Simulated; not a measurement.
**Run report: RaCl$_{2}$, single-point calculation**

The run: single-point calculation of RaCl$_{2}$ (R-3m, 3 atoms in the cell). Method and program: DFT, b3-lyp, plane waves, PAW.

The structure was built on a prototype by a generator; it need not be a known phase.

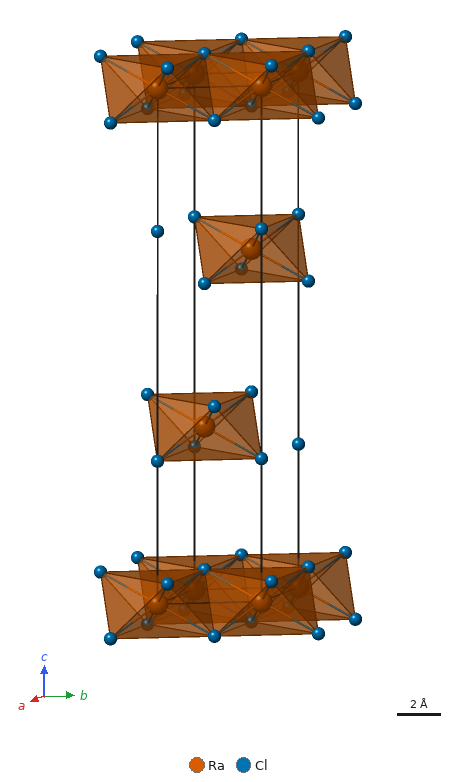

The structure (polyhedral view of the cell 3 times as large as that of the calculation, set on its symmetry axes, seen slightly off an axis; polyhedra are completed across the faces of the cell).

Input:
```yaml
crystal:
  lattice:
    - [2.482178189779, 1.433086246029, 8.189079285603]
    - [-2.482178189779, 1.433086246029, 8.189079285603]
    - [0.0, -2.866172492108, 8.189079285594]
  atoms:
    - { symbol: Ra, position: [0.0, 0.0, 0.0] }
    - { symbol: Cl, position: [0.2772195737, 0.2772195737, 0.2772195737] }
    - { symbol: Cl, position: [0.7227804263, 0.7227804263, 0.7227804263] }
basis:
  ecutwfc: 600
  ecutrho_ratio: 5
kpoints:
  mp_grid: { grid: [6, 6, 6] }
hamiltonian:
  xc: b3-lyp
scf:
  occupations: { method: gaussian, width: 0.05 }
  max_iter: 75
output:
  forces: true
  stress: true
```

Machine: 2 threads of AMD EPYC (Zen 3), 16 GiB of memory available, shared host.

Launched with:
```bash
dft run input.yaml --threads 2 --pin off --max-ram 3072MiB --backend cpu --events-out ev --progress --plain --runs-dir out
```

Output:
```
Error: YAML parse error: error: line 16 column 7: hamiltonian.xc: unknown variant `b3-lyp`, expected one of `lda`, `lda-pw`, `pw92`, `pbe`, `pbesol`, `rpbe`, `revpbe`, `blyp`, `pbe0`, `revpbe0`, `b3lyp`, `b3lyp5`, `hse06`, `wpbeh`, `hiss`, `lc_wpbe`, `cam_b3lyp`, `hf`, `r2scan`, `r2scanh`, `r2scan0`, `r2scan50`
  --> <input>:16:7
   |
14 |   mp_grid: { grid: [6, 6, 6] }
15 | hamiltonian:
16 |   xc: b3-lyp
   |       ^ hamiltonian.xc: unknown variant `b3-lyp`, expected one of `lda`, `lda-pw`, `pw92`, `pbe`, `pbesol`, `rpbe`, `revpbe`, `blyp`, `pbe0`, `revpbe0`, `b3lyp`, `b3lyp5`, `hse06`, `wpbeh`, `hiss`, `lc_wpbe`, `cam_b3lyp`, `hf`, `r2scan`, `r2scanh`, `r2scan0`, `r2scan50`
17 | scf:
18 |   occupations: { method: gaussian, width: 0.05 }
   |
```

What the run reported:

```tsv
quantity	value
outcome	refused by the program
space group (tolerance 0.01 Å)	R-3m (166)
```

A setting was made wrong on purpose: an unknown functional (`hamiltonian.xc`). The program refused the input: “YAML parse error: error: line 16 column 7: hamiltonian.xc: unknown variant `b3-lyp`, expected one of `lda`, `lda-pw`, `pw92`, `pbe`, `pbesol`, `rpbe`, `revpbe`, `blyp`, `pbe0`, `revpbe0`, `b3lyp`, `b3lyp5`, `hse06`, `wpbeh`, `hiss`, `lc_wpbe`, `cam_b3lyp`, `hf`, `r2scan`, `r2scanh`, `r2scan0`, `r2scan50` …”

Timing: the run behind this (3 atoms in its input) lasted 0.04 s of wall time on 2 threads of AMD EPYC 7R43 (Zen 3). The machine was shared with other jobs. The program was a development build.
